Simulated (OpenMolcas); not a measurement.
## C2H6Cu: single-point calculation (part 1 of 3)

- system: C2H6Cu, multiplicity 4, SMILES [CH3][Cu][CH3]
- method: CASPT2/ANO-R1, sfX2C (OpenMolcas 26.06)

The geometry is that of the parent species in another charge or spin state. The geometry comes from this level: GFN2-xTB.

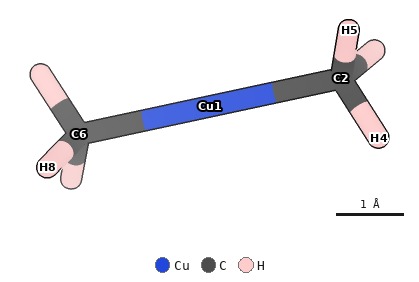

*The input geometry (stick view, seen at a tilt; atoms are numbered from 1 in the order of the input). Sticks mark near contacts.*

Results in brief:

| quantity | value |
| --- | --- |
| outcome | converged |
| total energy | −1733.120728 hartree |
| CASSCF energy | −1732.247684 hartree |
| basis functions | 89 |
| hardware | 1 thread of Arm Neoverse V2, 24 GiB of memory available, shared host |
| wall time | 38 s |
| peak memory | 0.12 GiB |

Input file:
```
&GATEWAY
  XBAS
  Cu.ANO-R1
  C.ANO-R1
  H.ANO-R1
  End of Basis
  ZMAT
  Cu1
  C2 1 2.045951
  H3 2 1.096814 1 112.16836
  H4 2 1.096725 3 106.6936 1 123.22977
  H5 2 1.096715 4 106.59818 3 -113.72116
  C6 1 2.046105 5 157.56478 2 179.9749
  H7 6 1.096758 1 112.15767 5 55.40575
  H8 6 1.096786 7 106.72947 1 123.22368
  H9 6 1.096734 7 106.61111 8 113.66174
  End of ZMAT
  RICD
  Finite
  RX2C

&SEWARD

&RASSCF
  FileOrb = $CurrDir/step2.RasOrb
  Spin = 4
  Nactel = 11 0 0
  Inactive = 18
  Ras2 = 7
  OrbListing = Nothing
  OrbAppear = Compact

&CASPT2
  IPEA = 0
  Imaginary = 0.2
```

Run as:
```bash
export MOLCAS_MEM=1860
pymolcas step7.input > step7.log
```

The program's output:
```
--- Start Module: gateway ---

                                              &GATEWAY

                       available to each process: 1.9 GB of memory, 1 thread

++    Symmetry information:
      ---------------------

                    Character Table for C1

                             E
                    a        1  x, y, xy, Rz, z, xz, Ry, yz, Rx, I
--

++    Basis set information:
      ----------------------

      Basis set label: CU.ANO-R...5S3P2D1F.

      Electronic valence basis set:
      ------------------
      Associated Effective Charge  29.000000 au
      Associated Actual Charge     29.000000 au
      Nuclear Model: Finite nucleus - Gaussian distribution
        Gaussian exponent, Xi/bohr**(-2):  2.76660E+08

      Shell  nPrim  nBasis  Cartesian Spherical Contaminant
         s      21       5        X
         p      13       3        X
         d       9       2                 X
         f       5       1                 X

      Basis set label: C.ANO-R...3S2P1D.

      Electronic valence basis set:
      ------------------
      Associated Effective Charge   6.000000 au
      Associated Actual Charge      6.000000 au
      Nuclear Model: Finite nucleus - Gaussian distribution
        Gaussian exponent, Xi/bohr**(-2):  6.80775E+08

      Shell  nPrim  nBasis  Cartesian Spherical Contaminant
         s      12       3        X
         p       7       2        X
         d       3       1                 X

      Basis set label: H.ANO-R...2S1P.

      Electronic valence basis set:
      ------------------
      Associated Effective Charge   1.000000 au
      Associated Actual Charge      1.000000 au
      Nuclear Model: Finite nucleus - Gaussian distribution
        Gaussian exponent, Xi/bohr**(-2):  2.12482E+09

      Shell  nPrim  nBasis  Cartesian Spherical Contaminant
         s       7       2        X
         p       4       1        X

      Basis set label: C.ANO-R...3S2P1D.

      Electronic valence basis set:
      ------------------
      Associated Effective Charge   6.000000 au
      Associated Actual Charge      6.000000 au
      Nuclear Model: Finite nucleus - Gaussian distribution
        Gaussian exponent, Xi/bohr**(-2):  6.80775E+08

      Shell  nPrim  nBasis  Cartesian Spherical Contaminant
         s      12       3        X
         p       7       2        X
         d       3       1                 X

      Basis set label: H.ANO-R...2S1P.

      Electronic valence basis set:
      ------------------
      Associated Effective Charge   1.000000 au
      Associated Actual Charge      1.000000 au
      Nuclear Model: Finite nucleus - Gaussian distribution
        Gaussian exponent, Xi/bohr**(-2):  2.12482E+09

      Shell  nPrim  nBasis  Cartesian Spherical Contaminant
         s       7       2        X
         p       4       1        X
--

++    Molecular structure info:
      -------------------------

                    ************************************************
                    **** Cartesian Coordinates / bohr, angstrom ****
                    ************************************************

     Center  Label                x              y              z                     x              y              z
        1      CU1              0.000000       0.000000       0.000000              0.000000       0.000000       0.000000
        2      C2               0.000000       0.000000       3.866287              0.000000       0.000000       2.045951
        3      H3               1.919464       0.000000       4.648370              1.015737       0.000000       2.459811
        4      H4              -0.961812      -1.660549       4.649099             -0.508969      -0.878724       2.460197
        5      H5              -0.960460       1.662771       4.645985             -0.508253       0.879901       2.458549
        6      C6               0.000135      -0.001526      -3.866578              0.000071      -0.000807      -2.046105
        7      H7               0.822621       1.732549      -4.648918              0.435313       0.916825      -2.460101
        8      H8              -1.912642      -0.160254      -4.648795             -1.012127      -0.084803      -2.460036
        9      H9               1.092738      -1.580136      -4.647331              0.578252      -0.836172      -2.459262

                    ***************************************
                    *    InterNuclear Distances / bohr    *
                    ***************************************

               1 CU1           2 C2            3 H3            4 H4            5 H5            6 C6
    1 CU1      0.000000
    2 C2       3.866287        0.000000
    3 H3       5.029083        2.072678        0.000000
    4 H4       5.029575        2.072510        3.325533        0.000000
    5 H5       5.027173        2.072491        3.325473        3.323321        0.000000
    6 C6       3.866578        7.732865        8.728583        8.728943        8.726760        0.000000
    7 H7       5.029003        8.728525        9.520732       10.057357        9.464643        2.072572
    8 H8       5.029431        8.728717       10.057235        9.466033        9.519611        2.072625
    9 H9       5.028776        8.727692        9.465218        9.521095       10.054739        2.072527

               7 H7            8 H8            9 H9
    7 H7       0.000000
    8 H8       3.326315        0.000000
    9 H9       3.323680        3.323910        0.000000

                    *******************************************
                    *    InterNuclear Distances / angstrom    *
                    *******************************************

               1 CU1           2 C2            3 H3            4 H4            5 H5            6 C6
    1 CU1      0.000000
    2 C2       2.045951        0.000000
    3 H3       2.661276        1.096814        0.000000
    4 H4       2.661536        1.096725        1.759796        0.000000
    5 H5       2.660265        1.096715        1.759765        1.758626        0.000000
    6 C6       2.046105        4.092056        4.618967        4.619158        4.618003        0.000000
    7 H7       2.661234        4.618936        5.038155        5.322124        5.008473        1.096758
    8 H8       2.661460        4.619038        5.322060        5.009209        5.037561        1.096786
    9 H9       2.661114        4.618495        5.008778        5.038346        5.320739        1.096734

               7 H7            8 H8            9 H9
    7 H7       0.000000
    8 H8       1.760210        0.000000
    9 H9       1.758816        1.758938        0.000000

                    **************************************
                    *    Valence Bond Angles / degree    *
                    **************************************
                          Atom centers                 Phi
                      3 H3       2 C2       4 H4       106.69
                      3 H3       2 C2       5 H5       106.69
                      4 H4       2 C2       5 H5       106.60
                      7 H7       6 C6       8 H8       106.73
                      7 H7       6 C6       9 H9       106.61
                      8 H8       6 C6       9 H9       106.62
--

            Nuclear Potential Energy            153.49069589 au

--- Stop Module: gateway /rc=_RC_ALL_IS_WELL_ ---
--- Module gateway spent 2 seconds ---

--- Start Module: seward ---

                                              &SEWARD

                       available to each process: 1.9 GB of memory, 1 thread

               SEWARD will generate:
                  Multipole Moment integrals up to order  2
                  Kinetic Energy integrals
                  Nuclear Attraction integrals (finite nuclei - Gaussian type)
                  One-Electron Hamiltonian integrals
                  Velocity integrals
                  Relativistic X2C integrals
                  Orbital angular momentum around (  0.0000  -0.0003  -0.0001 )
                  Velocity quadrupole around (  0.0000  -0.0003  -0.0001 )
                  RI decomposed two-electron repulsion integrals stored Cholesky style
                   - acCD auxiliary basis
                   - CD Threshold:   1.00E-04

                   Integrals are discarded if absolute value <: 1.00E-14
                   Integral cutoff threshold is set to       <: 1.00E-16

            Nuclear Potential Energy            153.49069589 au

      Basis set specifications :
      Symmetry species         a
      Basis functions           89

--- Stop Module: seward /rc=_RC_ALL_IS_WELL_ ---
--- Module seward spent 3 seconds ---

--- Start Module: rasscf ---

                                              &RASSCF

                       available to each process: 1.9 GB of memory, 1 thread

      Header of the ONEINT file:
      --------------------------

      OrdInt status: non-squared

      Cartesian coordinates in angstrom:
      -----------------------------------------------------
      No.  Label        X            Y            Z
      -----------------------------------------------------
       1   CU1        0.00000000   0.00000000   0.00000000
       2   C2         0.00000000   0.00000000   2.04595100
       3   H3         1.01573652   0.00000000   2.45981122
       4   H4        -0.50896878  -0.87872449   2.46019703
       5   H5        -0.50825343   0.87990054   2.45854920
       6   C6         0.00007136  -0.00080747  -2.04610484
       7   H7         0.43531252   0.91682541  -2.46010140
       8   H8        -1.01212675  -0.08480294  -2.46003632
       9   H9         0.57825223  -0.83617193  -2.45926167
      -----------------------------------------------------
      Nuclear repulsion energy =  153.49069589

++    Wave function specifications:
      -----------------------------

      Number of closed shell electrons          36
      Number of electrons in active shells      11
      Max number of holes in RAS1 space          0
      Max nr of electrons in RAS3 space          0
      Number of inactive orbitals               18
      Number of active orbitals                  7
      Number of secondary orbitals              64
      Spin quantum number                      1.5
      State symmetry                             1
--

++    Orbital specifications:
      -----------------------

      Symmetry species                           1
                                                 a
      Frozen orbitals                            0
      Inactive orbitals                         18
      Active orbitals                            7
      RAS1 orbitals                              0
      RAS2 orbitals                              7
      RAS3 orbitals                              0
      Secondary orbitals                        64
      Deleted orbitals                           0
      Number of basis functions                 89
--

++    CI expansion specifications:
      ----------------------------

      Number of CSFs                            35
      Number of determinants                    35
      Number of root(s) required                 1
      Root chosen for geometry opt.              1
      CI root used                               1

      highest root included in the CI            1
      max. size of the explicit Hamiltonian     35
--

++    Optimization specifications:
      ----------------------------

      RASSCF algorithm: LK RI/DF
      Maximum number of macro iterations       200
      Maximum number of SX iterations          100
      Threshold for RASSCF energy            1.000E-08
      Threshold for max MO rotation          1.000E-01
      Threshold for max BLB element          1.000E-04
      Level shift parameter                  5.000E-01
      Make Quasi-Newton update
--

      The MO-coefficients are taken from the file:
      step2.RasOrb
      Title: RASSCF average (pseudo-natural) orbitals

      Total molecular charge    0.00

      ************************************************************************************************************************
      *                                            Wave function control section                                             *
      ************************************************************************************************************************

                                         RASSCF iterations: Energy and convergence statistics
                                         ----------------------------------------------------
```
